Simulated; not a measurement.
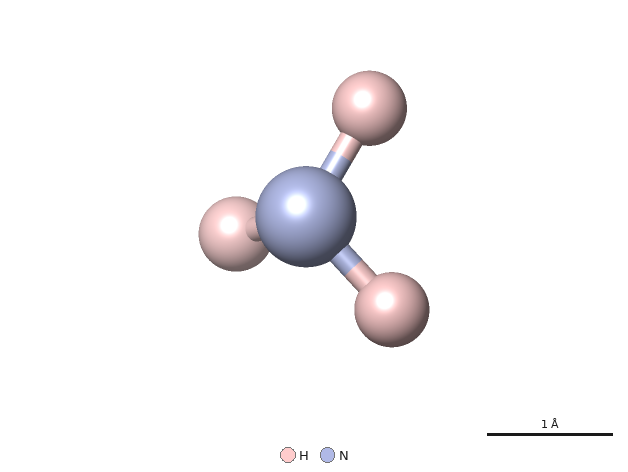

The picture shows a molecular structure as a ball-and-stick model. Every bond is drawn as one stick, whatever its order.

Identify the structure.

It has 4 atoms: 1 nitrogen and 3 hydrogen (NH3). This geometry has C3v symmetry. Coordination: 1 N trigonal pyramidal.

The parts below concern this one geometry. Atoms keep their numbers from picture to picture. Computed geometry: PBE0-D4/def2-TZVP optimisation.

Thermal motion

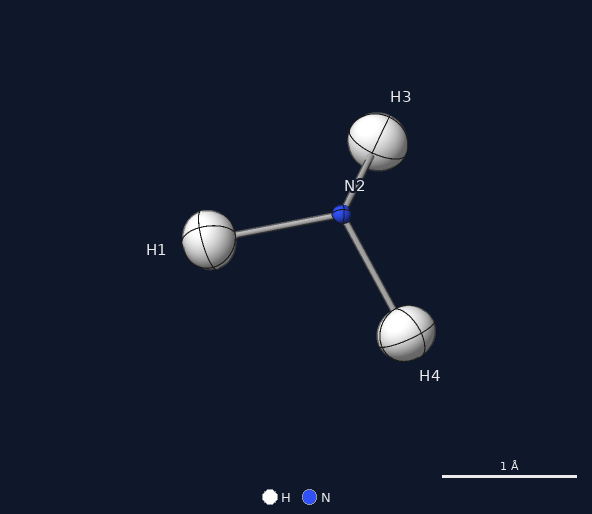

Displacement ellipsoids at the 50 % level, enlarged 2 times, from the internal vibrations of the free molecule (harmonic, no overall translation or rotation; no half-axis is drawn under 0.075 Å). Vibrations computed with RKS PBE0-D4/def2-TZVP. Temperature: 100 K.

Which atom has the largest mean-square displacement?

H1, H3, H4, with U_eq = 0.0051 Å².

Give the displacement parameters, one line for each set of equivalent atoms.

```json
{"atom": "H1, H3, H4", "U_eq (Å²)": "0.0051", "rms amplitudes (Å)": "0.066, 0.073, 0.074"}
{"atom": "N2", "U_eq (Å²)": "0.00011", "rms amplitudes (Å)": "0.008, 0.008, 0.014"}
```

Electronic properties

Method: RKS PBE0-D4/def2-TZVP.

Computed properties:

- dipole moment: 1.69 D
- harmonic zero-point energy: 90.5 kJ/mol

Charges

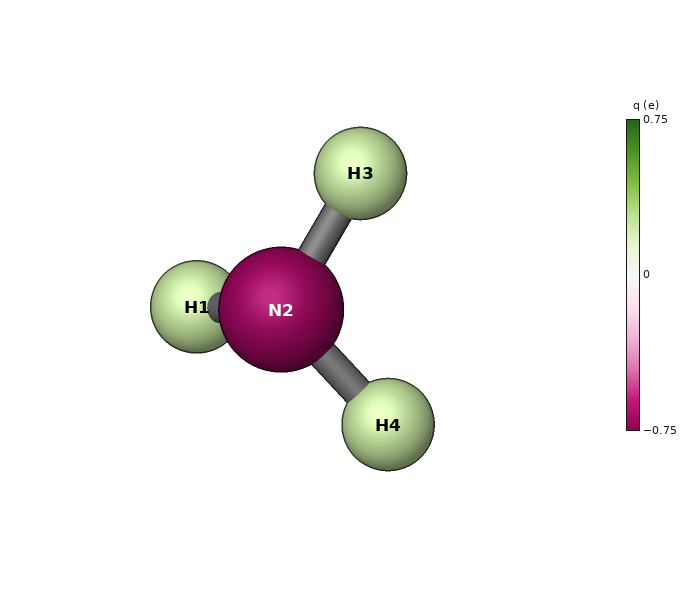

Atoms are coloured by their Mulliken charges. Level of theory: RKS PBE0-D4/def2-TZVP.

List the Mulliken charges.

```csv
atom,value (e)
H1,0.23
N2,−0.70
H3,0.23
H4,0.23
```

Mulliken values depend strongly on the basis set and can even reverse the polarity of a bond.

Wall time of the runs with 4 atoms in the input: PBE0-D4/def2-TZVP relaxation, 0.6 s; PBE0-D4/def2-TZVP vibrational analysis, 1.7 s. They ran on 8 threads of Arm Neoverse V2. Launch command: `dft run in.yaml --threads 8 --pin off --events-out ev --progress --plain --max-ram 19148MiB`. This isn't a like-for-like benchmark. The hosts were shared with other jobs. The program was a development build.
